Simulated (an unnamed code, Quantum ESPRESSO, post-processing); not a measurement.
# Thickness dependence of 1T-SiSe2, part 3 of 8

Aim: screening, gap and ionisation potential of 1T-SiSe2 against the number of layers.

Quantum ESPRESSO 7.5; plane-wave DFT, PBE, PseudoDojo norm-conserving pseudopotentials; geometry by the unnamed code with PAW datasets.

So far. Step 3 (Ground state, 1 layer: no field): The run needed 10 iterations to bring the estimated error under 1e-09 Ry; the largest force on any atom, held or free, is 0.01 eV/Å. Step 6 (Electrostatic potential, 1 layer): The slope in the vacuum is 0.100 eV/Å for an applied 0.10 V/Å, as it should be.

## Step 7: Bands along a path, 1 layer: no field

A bands run reads the converged density and follows the path given under K_POINTS.

Contents of n1.f0.bands.in:

```
&control
  prefix = 'n1.f0.bands'
  outdir = './out'
  pseudo_dir = './pseudo'
  calculation = 'bands'
  tefield = .true.
  dipfield = .true.
/
&system
  ibrav = 0
  nat = 3
  ntyp = 2
  ecutwfc = 78
  ecutrho = 312
  occupations = 'smearing'
  smearing = 'fd'
  degauss = 0.004
  edir = 3
  emaxpos = 0.97
  eopreg = 0.04
  eamp = 0.0
  nbnd = 22
/
&electrons
  conv_thr = 1e-07
  mixing_beta = 0.4
  electron_maxstep = 120
  mixing_mode = 'local-TF'
/
ATOMIC_SPECIES
  Se  78.9710  Se.dojo-sr-pbe-0.4.1-standard.upf
  Si  28.0850  Si.dojo-sr-pbe-0.4.1-standard.upf
CELL_PARAMETERS angstrom
  3.50793631955176 0.00000000000000 -0.00000000000000
  -1.75396815977588 3.03796196758991 0.00000000000000
  -0.00000000000000 0.00000000000000 18.80804977810000
ATOMIC_POSITIONS crystal
  Se  0.666666666667 0.333333333333 0.423608592488
  Si  0.000000000000 -0.000000000000 0.500000103918
  Se  0.333333333333 0.666666666667 0.576391303593
K_POINTS crystal_b
4
  0.0000000000 0.0000000000 0.0000000000 12
  0.5000000000 0.0000000000 0.0000000000 12
  0.3333333333 0.3333333333 0.0000000000 12
  0.0000000000 0.0000000000 0.0000000000 1
```

Started as:

```bash
$ cp -r out/n1.f0.save out/n1.f0.bands.save
$ cp out/n1.f0.xml out/n1.f0.bands.xml
$ OMP_NUM_THREADS=1 mpirun -n 4 pw.x -nk 4 -in n1.f0.bands.in > n1.f0.bands.out
```

What it wrote:

```text
[banner, memory and clock lines left out]
Program PWSCF v.7.5 starts

          URL

     Presently no symmetry can be used with electric field

     Atomic positions and unit cell read from directory:
     ./out/n1.f0.bands.save/

     G-vector sticks info

     bravais-lattice index     =            0
     lattice parameter (alat)  =       6.6290  a.u.
     unit-cell volume          =    1352.6156 (a.u.)^3
     number of atoms/cell      =            3
     number of atomic types    =            2
     number of electrons       =        36.00
     number of Kohn-Sham states=           22
     kinetic-energy cutoff     =      78.0000  Ry
     charge density cutoff     =     312.0000  Ry
     Exchange-correlation= PBE
                           (   1   4   3   4   0   0   0)

     celldm(1)=   6.629039  celldm(2)=   0.000000  celldm(3)=   0.000000
     celldm(4)=   0.000000  celldm(5)=   0.000000  celldm(6)=   0.000000

     crystal axes: (cart. coord. in units of alat)
               a(1) = (   1.000000   0.000000  -0.000000 )
               a(2) = (  -0.500000   0.866025   0.000000 )
               a(3) = (  -0.000000   0.000000   5.361571 )

     reciprocal axes: (cart. coord. in units 2 pi/alat)
               b(1) = (  1.000000  0.577350  0.000000 )
               b(2) = ( -0.000000  1.154701 -0.000000 )
               b(3) = (  0.000000  0.000000  0.186512 )

     PseudoPot. # 1 for Se read from file:
     ./pseudo/Se.dojo-sr-pbe-0.4.1-standard.upf
     Pseudo is Norm-conserving + core correction, Zval = 16.0
     Generated using ONCVPSP code by D. R. Hamann
     Using radial grid of 1214 points,  6 beta functions with:
                l(1) =   0
                l(2) =   0
                l(3) =   1
                l(4) =   1
                l(5) =   2
                l(6) =   2

     PseudoPot. # 2 for Si read from file:
     ./pseudo/Si.dojo-sr-pbe-0.4.1-standard.upf
     Pseudo is Norm-conserving + core correction, Zval =  4.0
     Generated using ONCVPSP code by D. R. Hamann
     Using radial grid of 1510 points,  6 beta functions with:
                l(1) =   0
                l(2) =   0
                l(3) =   1
                l(4) =   1
                l(5) =   2
                l(6) =   2

     atomic species   valence    mass     pseudopotential
     Se               16.00    78.97100     Se( 1.00)
     Si                4.00    28.08500     Si( 1.00)

     No symmetry found

   Cartesian axes

     site n.     atom                  positions (alat units)
         1        Se     tau(   1) = (   0.5000000   0.2886751   2.2712076  )
         2        Si     tau(   2) = (   0.0000000   0.0000000   2.6807861  )
         3        Se     tau(   3) = (  -0.0000000   0.5773503   3.0903629  )

     number of k points=    37  Fermi-Dirac smearing, width (Ry)=  0.0040
                       cart. coord. in units 2pi/alat
        k(    1) = (   0.0000000   0.0000000   0.0000000), wk =   0.0540541
        k(    2) = (   0.0416667   0.0240563   0.0000000), wk =   0.0540541
        k(    3) = (   0.0833333   0.0481125   0.0000000), wk =   0.0540541
        k(    4) = (   0.1250000   0.0721688   0.0000000), wk =   0.0540541
        k(    5) = (   0.1666667   0.0962250   0.0000000), wk =   0.0540541
        k(    6) = (   0.2083333   0.1202813   0.0000000), wk =   0.0540541
        k(    7) = (   0.2500000   0.1443376   0.0000000), wk =   0.0540541
        k(    8) = (   0.2916667   0.1683938   0.0000000), wk =   0.0540541
        k(    9) = (   0.3333333   0.1924501   0.0000000), wk =   0.0540541
        k(   10) = (   0.3750000   0.2165064   0.0000000), wk =   0.0540541
        k(   11) = (   0.4166667   0.2405626   0.0000000), wk =   0.0540541
        k(   12) = (   0.4583333   0.2646189   0.0000000), wk =   0.0540541
        k(   13) = (   0.5000000   0.2886751   0.0000000), wk =   0.0540541
        k(   14) = (   0.4861111   0.3127314   0.0000000), wk =   0.0540541
        k(   15) = (   0.4722222   0.3367877   0.0000000), wk =   0.0540541
        k(   16) = (   0.4583333   0.3608439   0.0000000), wk =   0.0540541
        k(   17) = (   0.4444444   0.3849002   0.0000000), wk =   0.0540541
        k(   18) = (   0.4305556   0.4089564   0.0000000), wk =   0.0540541
        k(   19) = (   0.4166667   0.4330127   0.0000000), wk =   0.0540541
        k(   20) = (   0.4027778   0.4570690   0.0000000), wk =   0.0540541
        k(   21) = (   0.3888889   0.4811252   0.0000000), wk =   0.0540541
        k(   22) = (   0.3750000   0.5051815   0.0000000), wk =   0.0540541
        k(   23) = (   0.3611111   0.5292377   0.0000000), wk =   0.0540541
        k(   24) = (   0.3472222   0.5532940   0.0000000), wk =   0.0540541
        k(   25) = (   0.3333333   0.5773503   0.0000000), wk =   0.0540541
        k(   26) = (   0.3055556   0.5292377   0.0000000), wk =   0.0540541
        k(   27) = (   0.2777778   0.4811252   0.0000000), wk =   0.0540541
        k(   28) = (   0.2500000   0.4330127   0.0000000), wk =   0.0540541
        k(   29) = (   0.2222222   0.3849002   0.0000000), wk =   0.0540541
        k(   30) = (   0.1944444   0.3367877   0.0000000), wk =   0.0540541
        k(   31) = (   0.1666667   0.2886751   0.0000000), wk =   0.0540541
        k(   32) = (   0.1388889   0.2405626   0.0000000), wk =   0.0540541
        k(   33) = (   0.1111111   0.1924501   0.0000000), wk =   0.0540541
        k(   34) = (   0.0833333   0.1443376   0.0000000), wk =   0.0540541
        k(   35) = (   0.0555556   0.0962250   0.0000000), wk =   0.0540541
        k(   36) = (   0.0277778   0.0481125   0.0000000), wk =   0.0540541
        k(   37) = (   0.0000000   0.0000000   0.0000000), wk =   0.0540541

     Dense  grid:   126049 G-vectors     FFT dimensions: (  40,  40, 200)

     The potential is recalculated from file :
     ./out/n1.f0.bands.save/charge-density

     Adding external electric field

     Computed dipole along edir(3) :
        Dipole                0.0000 Ry au,          0.0001 Debye
        Dipole field          0.0000 Ry au,

        Potential amp.       -0.0000 Ry
        Total length         34.1204 bohr

     Starting wfcs are   22 randomized atomic wfcs

     Band Structure Calculation
     Davidson diagonalization with overlap

     ethr =  2.78E-10,  avg # of iterations = 36.1

     End of band structure calculation

          k = 0.0000 0.0000 0.0000 ( 15819 PWs)   bands (ev):

   -48.2761 -48.2761 -48.2758 -48.2758 -48.2161 -48.2161 -48.2153 -48.2153
   -48.1981 -48.1976 -16.0507 -14.0868  -7.1026  -2.5698  -1.6559  -1.6559
    -1.4656  -1.4656   1.0778   2.3437   3.1871   3.1871

          k = 0.0417 0.0241 0.0000 ( 15801 PWs)   bands (ev):

[...]
-48.2761 -48.2758 -48.2749 -48.2746 -48.2165 -48.2164 -48.2158 -48.2153
   -48.1974 -48.1970 -15.0226 -13.4946  -7.6591  -5.6763  -3.9908  -3.5076
    -2.2121  -1.4240   0.3854   3.3464   4.0508   4.5280

          k = 0.3333 0.1925 0.0000 ( 15716 PWs)   bands (ev):

   -48.2761 -48.2758 -48.2747 -48.2744 -48.2166 -48.2164 -48.2159 -48.2153
   -48.1972 -48.1969 -14.7412 -13.3895  -8.0609  -5.9902  -4.1328  -3.6973
    -2.1832  -1.5297   0.0341   3.3271   3.8063   4.6566

          k = 0.3750 0.2165 0.0000 ( 15720 PWs)   bands (ev):

   -48.2761 -48.2758 -48.2745 -48.2742 -48.2167 -48.2164 -48.2160 -48.2153
   -48.1971 -48.1968 -14.4486 -13.3219  -8.4566  -6.2713  -4.1384  -3.8474
    -2.1882  -1.6216  -0.2608   3.2762   3.6469   4.7312

          k = 0.4167 0.2406 0.0000 ( 15746 PWs)   bands (ev):

   -48.2761 -48.2758 -48.2744 -48.2741 -48.2168 -48.2165 -48.2160 -48.2153
   -48.1970 -48.1968 -14.1633 -13.3103  -8.7808  -6.5067  -4.0654  -3.9560
    -2.2260  -1.6920  -0.4816   3.1876   3.6279   4.7355

          k = 0.4583 0.2646 0.0000 ( 15734 PWs)   bands (ev):

   -48.2761 -48.2757 -48.2743 -48.2740 -48.2168 -48.2165 -48.2160 -48.2153
   -48.1970 -48.1967 -13.9195 -13.3576  -8.9909  -6.6646  -4.0217  -3.9810
    -2.2753  -1.7360  -0.6162   3.1090   3.7012   4.4952

          k = 0.5000 0.2887 0.0000 ( 15742 PWs)   bands (ev):

   -48.2760 -48.2757 -48.2743 -48.2740 -48.2168 -48.2165 -48.2161 -48.2153
   -48.1970 -48.1967 -13.8036 -13.4047  -9.0633  -6.7203  -4.0437  -3.9442
    -2.2987  -1.7510  -0.6609   3.0797   3.7562   4.3833

          k = 0.4861 0.3127 0.0000 ( 15740 PWs)   bands (ev):

   -48.2760 -48.2757 -48.2743 -48.2740 -48.2168 -48.2165 -48.2161 -48.2153
   -48.1970 -48.1967 -13.7991 -13.4013  -9.0636  -6.7128  -4.1033  -3.9504
    -2.2897  -1.7900  -0.6000   3.1391   3.7689   4.3916

          k = 0.4722 0.3368 0.0000 ( 15746 PWs)   bands (ev):

   -48.2760 -48.2757 -48.2743 -48.2740 -48.2168 -48.2165 -48.2161 -48.2153
   -48.1970 -48.1967 -13.7856 -13.3913  -9.0646  -6.6902  -4.2647  -3.9707
    -2.2679  -1.8974  -0.4315   3.3074   3.8054   4.4174

          k = 0.4583 0.3608 0.0000 ( 15746 PWs)   bands (ev):

   -48.2760 -48.2757 -48.2743 -48.2740 -48.2168 -48.2165 -48.2161 -48.2154
   -48.1970 -48.1967 -13.7634 -13.3754  -9.0673  -6.6525  -4.4907  -4.0104
    -2.2420  -2.0487  -0.1899   3.5578   3.8598   4.4641

          k = 0.4444 0.3849 0.0000 ( 15752 PWs)   bands (ev):

   -48.2759 -48.2756 -48.2744 -48.2741 -48.2168 -48.2165 -48.2161 -48.2154
   -48.1970 -48.1967 -13.7329 -13.3546  -9.0731  -6.6001  -4.7454  -4.0778
    -2.2173  -2.2130   0.0839   3.8499   3.9131   4.5422

          k = 0.4306 0.4090 0.0000 ( 15740 PWs)   bands (ev):

   -48.2758 -48.2755 -48.2744 -48.2741 -48.2168 -48.2164 -48.2160 -48.2154
   -48.1970 -48.1967 -13.6948 -13.3305  -9.0835  -6.5331  -5.0020  -4.1819
    -2.3609  -2.1960   0.3513   3.9329   4.1244   4.5931

          k = 0.4167 0.4330 0.0000 ( 15718 PWs)   bands (ev):

   -48.2757 -48.2754 -48.2745 -48.2742 -48.2169 -48.2164 -48.2160 -48.2154
   -48.1969 -48.1966 -13.6499 -13.3052  -9.1002  -6.4519  -5.2416  -4.3282
    -2.4711  -2.1800   0.5801   3.9184   4.3192   4.7682

          k = 0.4028 0.4571 0.0000 ( 15718 PWs)   bands (ev):

   -48.2756 -48.2753 -48.2745 -48.2743 -48.2169 -48.2164 -48.2160 -48.2154
   -48.1969 -48.1966 -13.5993 -13.2813  -9.1241  -6.3571  -5.4509  -4.5136
    -2.5347  -2.1715   0.7485   3.9089   4.4373   5.0572

          k = 0.3889 0.4811 0.0000 ( 15694 PWs)   bands (ev):

   -48.2755 -48.2751 -48.2746 -48.2743 -48.2169 -48.2164 -48.2160 -48.2155
   -48.1969 -48.1966 -13.5443 -13.2622  -9.1547  -6.2498  -5.6210  -4.7265
    -2.5541  -2.1737   0.8503   3.9324   4.5124   5.3389

          k = 0.3750 0.5052 0.0000 ( 15688 PWs)   bands (ev):

   -48.2753 -48.2750 -48.2747 -48.2744 -48.2169 -48.2164 -48.2161 -48.2155
   -48.1968 -48.1966 -13.4864 -13.2517  -9.1895  -6.1321  -5.7466  -4.9509
    -2.5371  -2.1900   0.8957   3.9954   4.5532   5.4307

          k = 0.3611 0.5292 0.0000 ( 15680 PWs)   bands (ev):

   -48.2752 -48.2749 -48.2747 -48.2745 -48.2169 -48.2163 -48.2161 -48.2155
   -48.1968 -48.1966 -13.4274 -13.2543  -9.2235  -6.0092  -5.8262  -5.1686
    -2.4925  -2.2236   0.9044   4.0931   4.5493   5.4375

          k = 0.3472 0.5533 0.0000 ( 15692 PWs)   bands (ev):

   -48.2751 -48.2748 -48.2748 -48.2746 -48.2170 -48.2163 -48.2161 -48.2155
   -48.1968 -48.1966 -13.3695 -13.2741  -9.2496  -5.8978  -5.8615  -5.3523
    -2.4281  -2.2769   0.8978   4.2173   4.4851   5.4163

          k = 0.3333 0.5774 0.0000 ( 15687 PWs)   bands (ev):

   -48.2751 -48.2749 -48.2747 -48.2746 -48.2170 -48.2163 -48.2161 -48.2155
   -48.1968 -48.1966 -13.3149 -13.3147  -9.2600  -5.8563  -5.8563  -5.4351
    -2.3502  -2.3502   0.8929   4.3601   4.3601   5.4070

          k = 0.3056 0.5292 0.0000 ( 15691 PWs)   bands (ev):

   -48.2752 -48.2749 -48.2748 -48.2745 -48.2169 -48.2164 -48.2161 -48.2155
   -48.1968 -48.1966 -13.4677 -13.2250  -9.2063  -6.0501  -5.7478  -5.2070
    -2.5459  -2.1746   0.9250   4.0129   4.6747   5.4190

          k = 0.2778 0.4811 0.0000 ( 15691 PWs)   bands (ev):

   -48.2754 -48.2751 -48.2747 -48.2744 -48.2169 -48.2164 -48.2160 -48.2155
   -48.1969 -48.1966 -13.7118 -13.1764  -9.0294  -6.2200  -5.5533  -4.8199
    -2.7653  -2.0031   1.0241   3.6753   4.9774   5.3750

          k = 0.2500 0.4330 0.0000 ( 15717 PWs)   bands (ev):

   -48.2756 -48.2753 -48.2746 -48.2744 -48.2168 -48.2164 -48.2159 -48.2155
   -48.1970 -48.1967 -14.0223 -13.1819  -8.7335  -6.2395  -5.3322  -4.3846
    -2.9355  -1.8685   1.1642   3.4366   5.1695   5.2107

          k = 0.2222 0.3849 0.0000 ( 15741 PWs)   bands (ev):

   -48.2758 -48.2755 -48.2747 -48.2745 -48.2167 -48.2164 -48.2159 -48.2154
   -48.1971 -48.1968 -14.3657 -13.2440  -8.3490  -6.0898  -5.1438  -3.9254
    -2.9759  -1.7951   1.3069   3.3274   4.9580   5.1263

          k = 0.1944 0.3368 0.0000 ( 15749 PWs)   bands (ev):

   -48.2759 -48.2756 -48.2748 -48.2746 -48.2166 -48.2164 -48.2158 -48.2154
   -48.1972 -48.1969 -14.7124 -13.3534  -7.9244  -5.7761  -5.0083  -3.4640
    -2.8392  -1.7881   1.4262   3.3276   4.7130   4.8442

          k = 0.1667 0.2887 0.0000 ( 15733 PWs)   bands (ev):

   -48.2760 -48.2757 -48.2750 -48.2747 -48.2165 -48.2164 -48.2157 -48.2154
   -48.1974 -48.1970 -15.0405 -13.4928  -7.5283  -5.3165  -4.8583  -3.0303
    -2.5548  -1.8265   1.5225   3.3614   4.4433   4.5653

          k = 0.1389 0.2406 0.0000 ( 15765 PWs)   bands (ev):

   -48.2760 -48.2757 -48.2752 -48.2750 -48.2164 -48.2163 -48.2156 -48.2154
   -48.1975 -48.1972 -15.3350 -13.6432  -7.2402  -4.7357  -4.5763  -2.6760
    -2.2021  -1.8585   1.6209   3.3394   4.0131   4.5354

          k = 0.1111 0.1925 0.0000 ( 15759 PWs)   bands (ev):

   -48.2760 -48.2758 -48.2755 -48.2752 -48.2163 -48.2163 -48.2156 -48.2154
   -48.1977 -48.1973 -15.5859 -13.7873  -7.0966  -4.0979  -4.0630  -2.4845
    -1.8605  -1.7987   1.7449   3.2484   3.5780   4.5188

          k = 0.0833 0.1443 0.0000 ( 15735 PWs)   bands (ev):

   -48.2760 -48.2758 -48.2757 -48.2754 -48.2162 -48.2162 -48.2155 -48.2153
   -48.1978 -48.1974 -15.7865 -13.9119  -7.0604  -3.4561  -3.3369  -2.4601
    -1.6410  -1.5890   1.8503   3.1188   3.1738   4.1056

          k = 0.0556 0.0962 0.0000 ( 15749 PWs)   bands (ev):

   -48.2761 -48.2759 -48.2758 -48.2756 -48.2161 -48.2161 -48.2154 -48.2154
   -48.1979 -48.1975 -15.9324 -14.0070  -7.0729  -2.7356  -2.6496  -2.4597
    -1.4939  -1.4199   1.7165   2.9206   2.9931   3.5534

          k = 0.0278 0.0481 0.0000 ( 15789 PWs)   bands (ev):

   -48.2761 -48.2760 -48.2758 -48.2758 -48.2161 -48.2161 -48.2154 -48.2154
   -48.1980 -48.1976 -16.0210 -14.0665  -7.0937  -2.5592  -2.0549  -1.9656
    -1.4290  -1.3755   1.3092   2.5569   3.0991   3.2519

          k = 0.0000 0.0000 0.0000 ( 15819 PWs)   bands (ev):

   -48.2761 -48.2761 -48.2758 -48.2758 -48.2161 -48.2161 -48.2153 -48.2153
   -48.1981 -48.1976 -16.0507 -14.0868  -7.1026  -2.5698  -1.6559  -1.6559
    -1.4656  -1.4656   1.0778   2.3437   3.1871   3.1871

     XML data file, pseudopotentials, collected wavefunctions

                                        0.00s GPU  (     403 calls)
```

This step gave:

| Quantity | Value |
| --- | --- |
| dipole along the normal | 2.08e-5 e·Å |
| conduction bottom, on the run's zero | -0.6609 eV |
| gap by band count | 0.4805 eV |

Band numbers count within the set of bands kept for display. The electronic bands at the labelled points (eV, zero at the highest filled level of the SCF mesh; v1 is the highest filled band, c1 the lowest empty one):

```csv
point,v4,v3,v2,v1,c1,c2,c3,c4
Γ,-0.50,-0.50,-0.31,-0.31,2.23,3.50,4.34,4.34
M,-2.89,-2.79,-1.14,-0.60,0.49,4.23,4.91,5.54
K,-4.70,-4.28,-1.20,-1.20,2.05,5.51,5.51,6.56
Γ,-0.50,-0.50,-0.31,-0.31,2.23,3.50,4.34,4.34
```

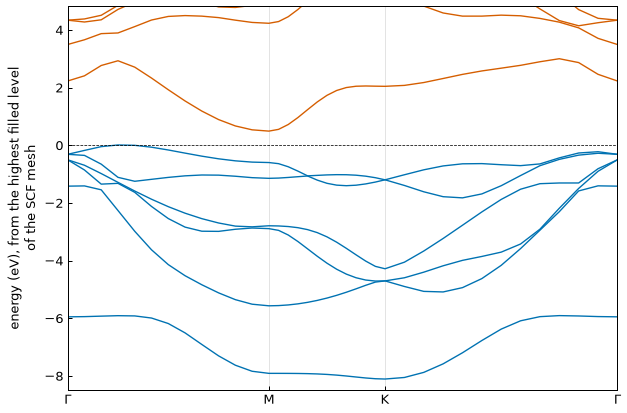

Electronic bands along the path; lines of filled and empty bands in two colours.

Along this path the valence top lies between Γ and M and the conduction bottom at M.

## Step 8: Polarisability from the dipole between 0 and 0.1 V/A, 1 layer

This step gave:

```
change of slope in the vacuum : 0.09999 eV/Å
polarisability a cell         : 4.320 Å³
sheet polarisability 4πα/A    : 5.094 Å
```

Table of change of the potential energy, second field less first by z:

```
z (Å)  change of the potential energy, second field less first (eV)
    0                                                        -0.342
    2                                                        -0.485
    4                                                        -0.285
    6                                                       -0.0911
    8                                                      -0.00599
   10                                                       0.00567
   12                                                        0.0336
   14                                                         0.206
   16                                                         0.406
   18                                                         0.606
```

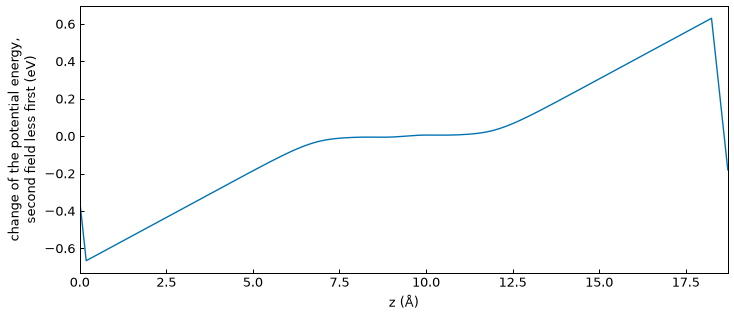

Change of the potential energy, second field less first against z.

(Continued in part 4 of 8.)

[Logs are printed without paths, hosts, clocks, repeated set-up lines and the standing remarks that a program may print on its own settings, such as how far it seeks lower states.]

[Hosts, paths, dates, database ids (printed as entryN), source tags and the programs' standing remarks are cut or masked in the printed files.]

[Maps of the electrostatic potential energy from the unnamed code leave out the sawtooth potential of an applied field or a dipole correction, so their vacuum need not be flat; planar profiles and work functions include it.]
